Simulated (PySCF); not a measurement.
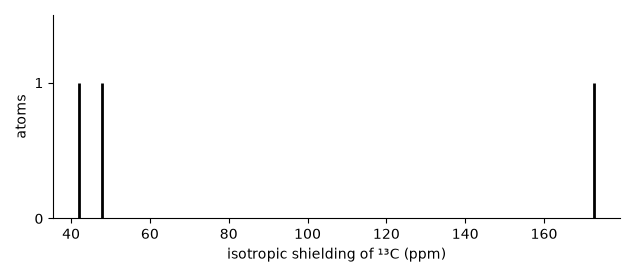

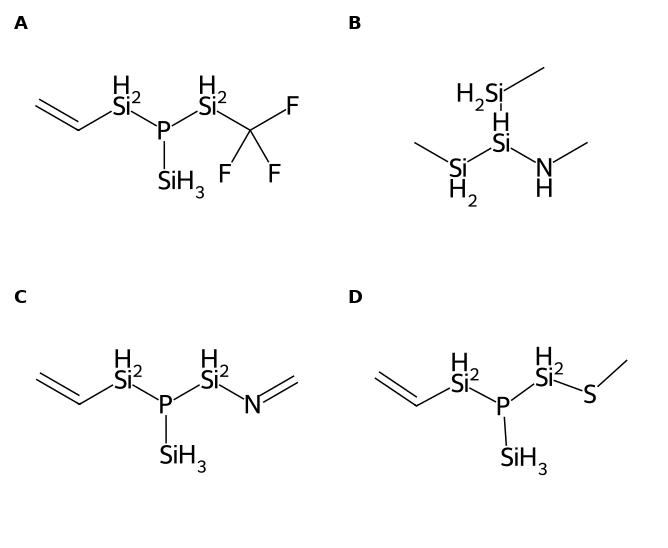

The sticks are computed shieldings of one of the molecules, for one fixed geometry (GFN2-xTB) with near-equal lines merged to their mean. Low shielding means a high chemical shift. Method: GIAO PBE0/pcSseg-1 NMR shielding, non-relativistic, gas phase (PySCF 2.14.0).

**Which molecule gives this pattern?**

D, `C=C[SiH2]P([SiH3])[SiH2]SC`. Its 3 C atoms give lines at 42.0, 47.7, 172.7 ppm.

The geometry is semi-empirical. Around P, Si such bond lengths and angles can be off by a tenth of an ångström or more and by several degrees, and values that hang on the shape move with them.

Cost: 4 timed runs behind this (PBE0/pcSseg-1 NMR shielding; inputs of 20 to 22 atoms) took 47 to 71 s of wall time each, on one thread of Arm Neoverse N1 or Arm Neoverse V2. The hosts were shared with other jobs, which can slow a run.
